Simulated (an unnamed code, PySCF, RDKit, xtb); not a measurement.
# Solving SiNH4ClO2, step by step, part 2 of 3

Task: start from the formula SiNH4ClO2, draw up candidate structures, narrow them down in stages, and characterise the one that lies lowest at 298.15 K.

xtb, the unnamed code and PySCF; isolated molecules. The steps go on from the part before.

### 7 Harmonic analysis of the finalists

The lowest few in one piece go on as finalists. Harmonic vibrations at PBE0-D3(BJ)/def2-SVP test each finalist and give the zero-point energy and the thermal terms. The first, c052a:

The input, input.yaml:

```yaml
crystal:
  periodic: [false, false, false]
  atoms:
    - {symbol: Cl, position_ang: [2.727357, -0.124694, 0.948298]}
    - {symbol: "N", position_ang: [0.035392, 0.851763, 0.053652]}
    - {symbol: O, position_ang: [2.065005, 0.960641, -1.846638]}
    - {symbol: O, position_ang: [1.076078, -1.392896, -1.277888]}
    - {symbol: Si, position_ang: [1.395977, 0.088059, -0.623139]}
    - {symbol: H, position_ang: [0.143619, 1.398201, 0.899258]}
    - {symbol: H, position_ang: [-0.693239, 1.220279, -0.547048]}
    - {symbol: H, position_ang: [2.634996, 0.468100, -2.445488]}
    - {symbol: H, position_ang: [0.681566, -2.040278, -0.686164]}
basis:
  gaussian:
    orbitals: def2-SVP
hamiltonian:
  xc: pbe0
  dispersion: d3bj
scf:
  lower_state_search: "off"
phonons: {}
```

Launch:

```
dft run input.yaml --threads 2 --pin off --max-ram 4350MiB --events-out events.jsonl --progress --plain --runs-dir runs
```

Log, cut to the lines that bear on the results:

```text
Warning: RAYON_NUM_THREADS=2 ignored (pool sized by the plan → 2); use --threads N
Functional definition: PBE0
  name "PBE0"
[...]
999 factors; integrals over basis functions are off by at most 2.7e-4 eV
[...]
mean field -26030.23194010 eV, -956.5933798738 hartree, gradient 2.9e-6 eV, S^2 0.000000; 0 other end points of the search recorded, 0 dependent functions left out
[...]
Atom 7 at     2.634996     0.468100    -2.445488 Å, force     0.000756    -0.000167    -0.000924 eV/Å
Atom 8 at     0.681566    -2.040278    -0.686164 Å, force     0.000192     0.000353    -0.000142 eV/Å
Dipole moment:    -0.329747    -0.046924    -0.040236 e Å
Vibrations: 121.03 186.10 219.22 271.89 289.75 306.71 353.08 366.34 402.06 536.69 791.11 819.69 832.19 860.06 969.70 994.86 1531.93 3621.84 3726.91 3926.50 3935.70 cm⁻¹, zero-point energy 1.553730 eV
Checks for a lower state left out: stability, starts, cluster_reference, orbital_swaps, neighbouring_geometries, increment
```

It took 77 s on 2 threads of Arm Neoverse V1, shared host.

### 8 Thermal terms of the finalists

At 298.15 K and 1 atm, ideal gas, rigid rotor and harmonic oscillator:

| label | SMILES | spin | point group | lowest mode (cm⁻¹) | zero-point (kcal/mol) | G − E (kcal/mol) |
| --- | --- | --- | --- | --- | --- | --- |
| c052a | N[Si](O)(O)Cl | singlet | C1 | 121 | 35.8 | 15.8 |
| c336a | [NH3][Si]([O])([OH])[Cl] ‡ | singlet | C1 | 78 | 37.3 | 16.9 |
| c320b | NO[Si@H](O)Cl | singlet | C1 | 116 | 35.6 | 15.5 |

Chiral structures get −RT ln 2 for their mirror image.

‡ marks the bonded skeleton alone, with all bonds drawn single: no Lewis structure was assigned that passes a check against the bond lengths.

### 9 Last filter: a higher level

Each finalist gets a single point at CCSD(T)/def2-SVP + MP2/def2-TZVPP - MP2/def2-SVP.

c052a, CCSD(T)/def2-SVP:

Changes to input.yaml since step 7:

```diff
@@ -15,7 +15,5 @@
     orbitals: def2-SVP
-hamiltonian:
-  xc: pbe0
-  dispersion: d3bj
-scf:
-  lower_state_search: "off"
-phonons: {}
+total_charge: 0
+correlation:
+  method: ccsd_t
+  frozen_orbitals: {O: 1, Si: 5, H: 0, Cl: 5, "N": 1}
```

Launch:

```
dft run input.yaml --threads 2 --pin off --max-ram 4350MiB --events-out events.jsonl --progress --plain --runs-dir runs
```

Log, cut to the lines that bear on the results:

```text
Warning: RAYON_NUM_THREADS=2 ignored (pool sized by the plan → 2); use --threads N
Functional definition: HF
  name "HF"
[...]
935 factors; integrals over basis functions are off by at most 8.8e-4 eV
[...]
mean field -25979.58056237 eV, -954.7319760748 hartree, gradient 1.3e-6 eV, S^2 0.000000; 0 other end points of the search recorded, 0 dependent functions left out
13 core orbitals not correlated: weight in the atoms' cores, before any rotation towards them, 1.000 or more for the frozen orbitals, at most 0.000 for the correlated occupied ones
reference -25979.58056237 eV, -954.7319760748 hartree; 16, 16 occupied and 69, 69 virtual orbitals, 935 factors
second order -20.81871757 eV of doubles, -0.00000000 eV of singles
cycle   1  -21.25358405 eV  change   -4.3e-1 eV  update   8.7e-2
[...]
cycle   8  -21.75506792 eV  change    3.2e-5 eV  update   2.6e-5
perturbative correction -0.46501963 eV, -0.0170891564 hartree
Total energy: -26001.80064992 eV, -955.5485492311 hartree
```

Wall time 6.6 s (2 threads of Arm Neoverse V1, shared host).

### 10 c052a at MP2/def2-TZVPP

Changes to input.yaml since step 9:

```diff
@@ -4,3 +4,3 @@
     - {symbol: Cl, position_ang: [2.727357, -0.124694, 0.948298]}
-    - {symbol: "N", position_ang: [0.035392, 0.851763, 0.053652]}
+    - {symbol: N, position_ang: [0.035392, 0.851763, 0.053652]}
     - {symbol: O, position_ang: [2.065005, 0.960641, -1.846638]}
@@ -13,7 +13,3 @@
 basis:
-  gaussian:
-    orbitals: def2-SVP
-total_charge: 0
-correlation:
-  method: ccsd_t
-  frozen_orbitals: {O: 1, Si: 5, H: 0, Cl: 5, "N": 1}
+  gaussian: {orbitals: def2-TZVPP}
+correlation: {method: mp2, frozen_orbitals: {O: 1, Si: 5, H: 0, Cl: 5, "N": 1}}
```

Launch:

```
dft run input.yaml --threads 2 --pin off --max-ram 4350MiB --events-out events.jsonl --progress --plain --runs-dir runs
```

Log, cut to the lines that bear on the results:

```text
Warning: RAYON_NUM_THREADS=2 ignored (pool sized by the plan → 2); use --threads N
Functional definition: HF
  name "HF"
[...]
1405 factors; integrals over basis functions are off by at most 9.5e-4 eV
[...]
mean field -25994.25385816 eV, -955.2712097493 hartree, gradient 2.9e-6 eV, S^2 0.000000; 0 other end points of the search recorded, 0 dependent functions left out
13 core orbitals not correlated: weight in the atoms' cores, before any rotation towards them, 1.000 or more for the frozen orbitals, at most 0.000 for the correlated occupied ones
reference -25994.25385816 eV, -955.2712097493 hartree; 16, 16 occupied and 204, 204 virtual orbitals, 1405 factors
second order -27.18633790 eV of doubles, -0.00000000 eV of singles
Total energy: -26021.44019606 eV, -956.2702892396 hartree
```

Run time: 5.1 s. Hardware: 2 threads of Arm Neoverse V1, shared host.

### 11 c336a at CCSD(T)/def2-SVP

The input, input.yaml:

```yaml
basis:
  gaussian: {orbitals: def2-SVP}
crystal:
  periodic: [false, false, false]
  atoms:
    - {symbol: Cl, position_ang: [2.942787, 1.641376, -0.524051]}
    - {symbol: "N", position_ang: [0.173714, 0.605302, -0.060973]}
    - {symbol: O, position_ang: [1.134016, 0.152459, -2.667253]}
    - {symbol: O, position_ang: [2.088163, -1.218021, -0.387282]}
    - {symbol: Si, position_ang: [1.669537, 0.152386, -1.229329]}
    - {symbol: H, position_ang: [0.278322, 1.531062, 0.358631]}
    - {symbol: H, position_ang: [0.071053, -0.092036, 0.679484]}
    - {symbol: H, position_ang: [-0.658234, 0.597786, -0.656006]}
    - {symbol: H, position_ang: [2.302664, -1.955933, -0.967901]}
correlation: {method: ccsd_t, frozen_orbitals: {O: 1, Si: 5, H: 0, Cl: 5, "N": 1}}
magnetization: {spin_polarized: false, initial_magnetization: 0}
```

Launch:

```
dft run input.yaml --threads 2 --pin off --max-ram 4350MiB --events-out events.jsonl --progress --plain --runs-dir runs
```

Log, cut to the lines that bear on the results:

```text
Warning: RAYON_NUM_THREADS=2 ignored (pool sized by the plan → 2); use --threads N
Functional definition: HF
  name "HF"
[...]
933 factors; integrals over basis functions are off by at most 9.2e-4 eV
[...]
mean field -25978.08591815 eV, -954.6770489131 hartree, gradient 2.5e-6 eV, S^2 0.000000; 0 other end points of the search recorded, 0 dependent functions left out
13 core orbitals not correlated: weight in the atoms' cores, before any rotation towards them, 1.000 or more for the frozen orbitals, at most 0.000 for the correlated occupied ones
reference -25978.08591815 eV, -954.6770489131 hartree; 16, 16 occupied and 69, 69 virtual orbitals, 933 factors
second order -21.21943649 eV of doubles, -0.00000000 eV of singles
cycle   1  -21.45452017 eV  change   -2.4e-1 eV  update   1.1e-1
[...]
cycle   9  -22.05878963 eV  change    2.4e-6 eV  update   2.7e-5
perturbative correction -0.52751406 eV, -0.0193857843 hartree
Total energy: -26000.67222185 eV, -955.5070802643 hartree
```

It took 6.6 s on 2 threads of Arm Neoverse V1, shared host.

### 12 Free energies and the winner

Energies in kcal/mol from c052a; G adds the thermal terms to the CCSD(T)/def2-SVP + MP2/def2-TZVPP - MP2/def2-SVP energy. The columns left of the relaxed level are at the tight-binding geometries.

| label | SMILES | spin | GFN2-xTB | HF/STO-3G | r2SCAN-D4/def2-SVP | PBE0-D3(BJ)/def2-SVP | HF/def2-SVP | MP2/def2-SVP | CCSD(T)/def2-SVP + MP2/def2-TZVPP - MP2/def2-SVP | G | share at equilibrium | T1 |
| --- | --- | --- | --- | --- | --- | --- | --- | --- | --- | --- | --- | --- |
| c052a | N[Si](O)(O)Cl | singlet | 0.0 | 0.0 | 0.0 | 0.0 | 0.0 | 0.0 | 0.0 | 0.0 | 100.0 % | 0.010 |
| c336a | [NH3][Si]([O])([OH])[Cl] ‡ | singlet | 11.2 | 68.2 | 26.0 | 26.9 | 34.5 | 25.2 | 27.1 | 28.2 | < 0.1 % | 0.013 |
| c320b | NO[Si@H](O)Cl | singlet | 47.6 | 44.1 | 74.1 | 68.9 | 73.0 | 72.2 | 74.3 | 74.0 | < 0.1 % | 0.011 |

‡ marks the bonded skeleton alone, with all bonds drawn single: no Lewis structure was assigned that passes a check against the bond lengths.

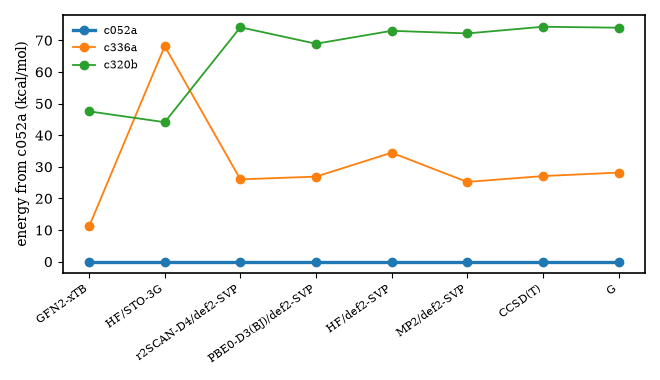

The finalists at each level, measured from c052a.

Lowest found: c052a, `N[Si](O)(O)Cl`, a singlet of point group C1. Bond lengths: Cl1–Si5 2.071 Å, N2–Si5 1.701 Å, O3–Si5 1.645 Å, O4–Si5 1.651 Å, N2–H6 1.013 Å, N2–H7 1.014 Å, O3–H8 0.962 Å, O4–H9 0.962 Å. Some angles: Cl1–Si5–N2 105.0°, Cl1–Si5–O3 110.9°, Cl1–Si5–O4 109.5°, N2–Si5–O3 112.5°, N2–Si5–O4 113.9°, O3–Si5–O4 105.1°, Si5–N2–H6 119.3°, Si5–N2–H7 120.2°, Si5–O3–H8 115.6°, Si5–O4–H9 116.1°.

```xyz
9

Cl    2.7274   -0.1247    0.9483
N     0.0354    0.8518    0.0537
O     2.0650    0.9606   -1.8466
O     1.0761   -1.3929   -1.2779
Si    1.3960    0.0881   -0.6231
H     0.1436    1.3982    0.8993
H    -0.6932    1.2203   -0.5470
H     2.6350    0.4681   -2.4455
H     0.6816   -2.0403   -0.6862
```

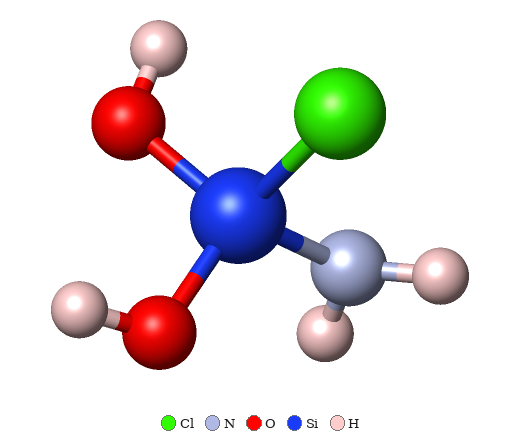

The lowest structure found, seen from a chosen angle (chlorine green, nitrogen light blue, oxygen red, silicon blue, hydrogen pink).

### 13 Density, orbitals and dipole (PBE0/def2-TZVPD)

The input, input.yaml:

```yaml
crystal:
  periodic: [false, false, false]
  atoms:
    - {symbol: Cl, position_ang: [2.727357, -0.124694, 0.948298]}
    - {symbol: N, position_ang: [0.035392, 0.851763, 0.053652]}
    - {symbol: O, position_ang: [2.065005, 0.960641, -1.846638]}
    - {symbol: O, position_ang: [1.076078, -1.392896, -1.277888]}
    - {symbol: Si, position_ang: [1.395977, 0.088059, -0.623139]}
    - {symbol: H, position_ang: [0.143619, 1.398201, 0.899258]}
    - {symbol: H, position_ang: [-0.693239, 1.220279, -0.547048]}
    - {symbol: H, position_ang: [2.634996, 0.468100, -2.445488]}
    - {symbol: H, position_ang: [0.681566, -2.040278, -0.686164]}
basis:
  gaussian:
    orbitals: def2-TZVPD
hamiltonian:
  xc: pbe0
output: {forces: true, orbitals: {seedname: orbitals}}
```

Launch:

```
dft run input.yaml --threads 2 --pin off --max-ram 4350MiB --events-out events.jsonl --progress --plain --runs-dir runs
```

Log, cut to the lines that bear on the results:

```text
Warning: RAYON_NUM_THREADS=2 ignored (pool sized by the plan → 2); use --threads N
Functional definition: PBE0
  name "PBE0"
[...]
1355 factors; their error is unknown
[...]
mean field -26044.78178038 eV, -957.1280766419 hartree, gradient 6.9e-5 eV, S^2 0.000000; 0 other end points of the search recorded, 0 dependent functions left out
[...]
reference -26044.78182936 eV, -957.1280784418 hartree; 29, 29 occupied and 213, 213 virtual orbitals, 1355 factors
[...]
Atom 4 at     1.395977     0.088059    -0.623139 Å, force     0.071465    -0.085575    -0.271911 eV/Å
Atom 5 at     0.143619     1.398201     0.899258 Å, force    -0.039244    -0.138597    -0.234053 eV/Å
Atom 6 at    -0.693239     1.220279    -0.547048 Å, force     0.178135    -0.090450     0.169534 eV/Å
Atom 7 at     2.634996     0.468100    -2.445488 Å, force    -0.066862     0.076934     0.064720 eV/Å
Atom 8 at     0.681566    -2.040278    -0.686164 Å, force     0.054633     0.077128    -0.075866 eV/Å
Dipole moment:    -0.307235    -0.034676    -0.033060 e Å
```

Wall time 9.6 s (2 threads of Arm Neoverse V1, shared host); peak memory 0.73 GiB.

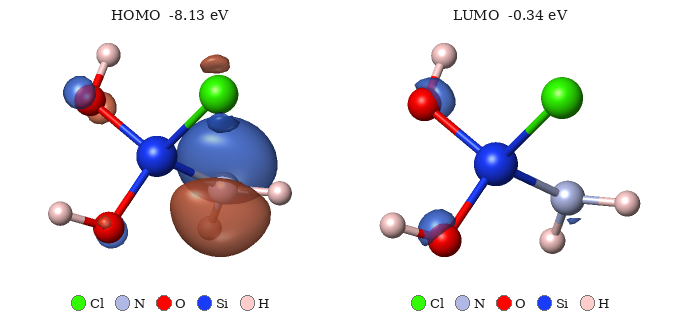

Frontier orbitals of this run, surfaces at ±0.2 Å^-3/2.

### 14 Frequencies after a tight-binding relaxation (GFN2-xTB)

The input, start.xyz:

```xyz
9
c052a
Cl     2.727357    -0.124694     0.948298
N      0.035392     0.851763     0.053652
O      2.065005     0.960641    -1.846638
O      1.076078    -1.392896    -1.277888
Si     1.395977     0.088059    -0.623139
H      0.143619     1.398201     0.899258
H     -0.693239     1.220279    -0.547048
H      2.634996     0.468100    -2.445488
H      0.681566    -2.040278    -0.686164
```

Launch:

```
xtb start.xyz --gfn 2 --ohess tight
```

Log, cut to the lines that bear on the results:

```text
[...]
         ::                     SUMMARY                     ::
         :::::::::::::::::::::::::::::::::::::::::::::::::::::
         :: total energy             -19.525579422399 Eh    ::
         :: gradient norm              0.000204615659 Eh/a0 ::
         :: HOMO-LUMO gap              8.061141271952 eV    ::
         ::.................................................::
         :: SCC energy               -19.651103712679 Eh    ::
         :: -> isotropic ES            0.082572330847 Eh    ::
         :: -> anisotropic ES         -0.001355889233 Eh    ::
         :: -> anisotropic XC          0.000162219526 Eh    ::
         :: -> dispersion             -0.005819764859 Eh    ::
         :: repulsion energy           0.125524290281 Eh    ::
         :: add. restraining           0.000000000000 Eh    ::
         :: total charge              -0.000000000000 e     ::
         :::::::::::::::::::::::::::::::::::::::::::::::::::::
[...]
          | TOTAL ENERGY              -19.525579422419 Eh   |
          | TOTAL ENTHALPY            -19.462178802663 Eh   |
          | TOTAL FREE ENERGY         -19.502291108704 Eh   |
          | GRADIENT NORM               0.000204579729 Eh/α |
[...]
```

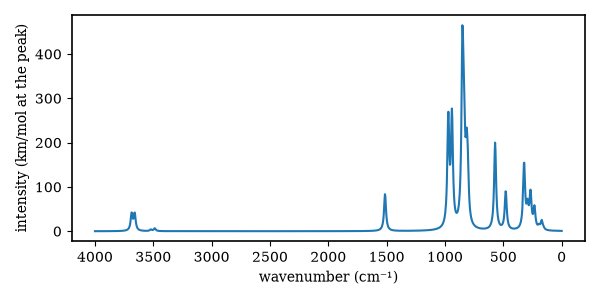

Harmonic infrared spectrum, unscaled, lines broadened by 10 cm⁻¹.

### 15 Electronic excitations (TD-B3LYP/def2-SVPD)

An in-house driver calls PySCF's response routines at TD-B3LYP/def2-SVPD; it has no typed input.

Log:

```text
coarse grid: 8968 points
cycle   1  E = -956.8345158460  dE =  6.242e-01  |g| = 1.033e+00  |ddm| = 3.872e+00
cycle   2  E = -956.4955911144  dE =  3.389e-01  |g| = 1.675e+00  |ddm| = 3.592e+00
cycle   3  E = -957.0344246306  dE = -5.388e-01  |g| = 1.346e-01  |ddm| = 2.248e+00
cycle   4  E = -957.0380685719  dE = -3.644e-03  |g| = 5.541e-02  |ddm| = 2.319e-01
cycle   5  E = -957.0387003031  dE = -6.317e-04  |g| = 1.439e-02  |ddm| = 8.406e-02
cycle   6  E = -957.0387472077  dE = -4.690e-05  |g| = 3.075e-03  |ddm| = 2.130e-02
cycle   7  E = -957.0387492118  dE = -2.004e-06  |g| = 8.042e-04  |ddm| = 4.902e-03
final grid: 78568 points
cycle   8  E = -957.1577068435  dE = -1.908e-05  |g| = 3.945e-03  |ddm| = 4.984e-02
cycle   9  E = -957.1577026213  dE =  4.222e-06  |g| = 5.909e-03  |ddm| = 1.114e-02
cycle  10  E = -957.1577102888  dE = -7.667e-06  |g| = 3.619e-04  |ddm| = 7.200e-03
cycle  11  E = -957.1577103136  dE = -2.482e-08  |g| = 1.583e-04  |ddm| = 7.017e-04
cycle  12  E = -957.1577103184  dE = -4.799e-09  |g| = 5.873e-05  |ddm| = 2.180e-04
cycle  13  E = -957.1577103190  dE = -6.632e-10  |g| = 8.294e-06  |ddm| = 7.081e-05
converged SCF energy = -957.1577103190

Static polarisability (au): isotropic 54.284, principal 50.667 53.521 58.665

Singlet excitations
state   eV       nm        f      main configurations
  1   6.5073    190.5   0.02132   H->L 0.98
  2   7.4499    166.4   0.03797   H-1->L 0.92
  3   7.5868    163.4   0.03610   H-2->L 0.96
  4   7.6575    161.9   0.00223   H->L+2 0.89
  5   7.9039    156.9   0.02294   H->L+1 0.95
  6   8.0358    154.3   0.00398   H->L+3 0.71, H->L+4 0.21
  7   8.2063    151.1   0.10498   H-3->L 0.90
  8   8.3018    149.3   0.04214   H-4->L 0.83

Triplet excitations (Tamm-Dancoff, eV): 6.2647 7.2240 7.3971
```

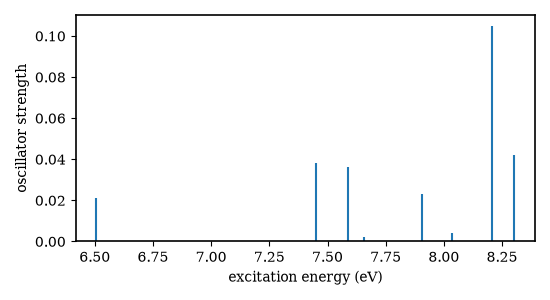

Vertical excitations as sticks.

The roots found:

| excited state | energy (eV) | strength |
| --- | --- | --- |
| 1 | 6.507 | 0.0213 |
| 2 | 7.450 | 0.0380 |
| 3 | 7.587 | 0.0361 |
| 4 | 7.657 | 0.0022 |
| 5 | 7.904 | 0.0229 |
| 6 | 8.036 | 0.0040 |
| 7 | 8.206 | 0.1050 |
| 8 | 8.302 | 0.0421 |

### 16 NMR shieldings (GIAO PBE0/pcSseg-1)

An in-house driver calls PySCF's response routines at GIAO PBE0/pcSseg-1; it has no typed input.

Log:

```text
coarse grid: 8968 points
cycle   1  E = -956.7247336789  dE =  6.282e-01  |g| = 9.906e-01  |ddm| = 2.768e+00
cycle   2  E = -956.5580826756  dE =  1.667e-01  |g| = 1.388e+00  |ddm| = 1.456e+00
cycle   3  E = -956.8984773932  dE = -3.404e-01  |g| = 1.021e-01  |ddm| = 9.301e-01
cycle   4  E = -956.9004471049  dE = -1.970e-03  |g| = 3.916e-02  |ddm| = 1.079e-01
cycle   5  E = -956.9007158881  dE = -2.688e-04  |g| = 1.019e-02  |ddm| = 2.864e-02
cycle   6  E = -956.9007369668  dE = -2.108e-05  |g| = 2.577e-03  |ddm| = 9.682e-03
cycle   7  E = -956.9007380976  dE = -1.131e-06  |g| = 5.387e-04  |ddm| = 2.250e-03
final grid: 78568 points
cycle   8  E = -956.9438917670  dE = -1.770e-05  |g| = 8.723e-03  |ddm| = 1.211e-02
cycle   9  E = -956.9438760309  dE =  1.574e-05  |g| = 1.257e-02  |ddm| = 1.227e-02
cycle  10  E = -956.9439047813  dE = -2.875e-05  |g| = 6.058e-04  |ddm| = 7.542e-03
cycle  11  E = -956.9439048269  dE = -4.564e-08  |g| = 1.603e-04  |ddm| = 4.621e-04
cycle  12  E = -956.9439048316  dE = -4.660e-09  |g| = 5.366e-05  |ddm| = 1.427e-04
cycle  13  E = -956.9439048321  dE = -4.814e-10  |g| = 1.373e-05  |ddm| = 3.955e-05
converged SCF energy = -956.9439048321

GIAO shielding tensors (ppm)
atom      isotropic    diamagn.    paramagn.     s11        s22        s33       span
  0 Cl     899.288    1148.744    -249.455    807.880    827.153   1062.831    254.950
  1 N      233.876     320.297     -86.421    200.082    227.347    274.199     74.116
  2 O      268.064     385.583    -117.519    239.252    260.295    304.645     65.393
  3 O      260.471     390.268    -129.797    238.565    247.309    295.539     56.974
  4 Si     388.735     878.202    -489.467    360.232    401.430    404.543     44.312
  5 H       30.256      31.521      -1.265     22.877     27.605     40.286     17.409
  6 H       30.433      31.715      -1.281     23.266     25.472     42.562     19.296
  7 H       29.107      28.063       1.044     21.247     23.955     42.119     20.872
  8 H       29.408      32.434      -3.026     21.900     24.270     42.054     20.154
```

Isotropic shieldings, averaged over atoms that the bond graph makes equivalent (absolute, not shifts):

| atoms | shielding (ppm) |
| --- | --- |
| Cl1 | 899.3 |
| N2 | 233.9 |
| O3, O4 | 264.3 |
| Si5 | 388.7 |
| H6, H7 | 30.34 |
| H8, H9 | 29.26 |

(Continued in part 3 of 3.)
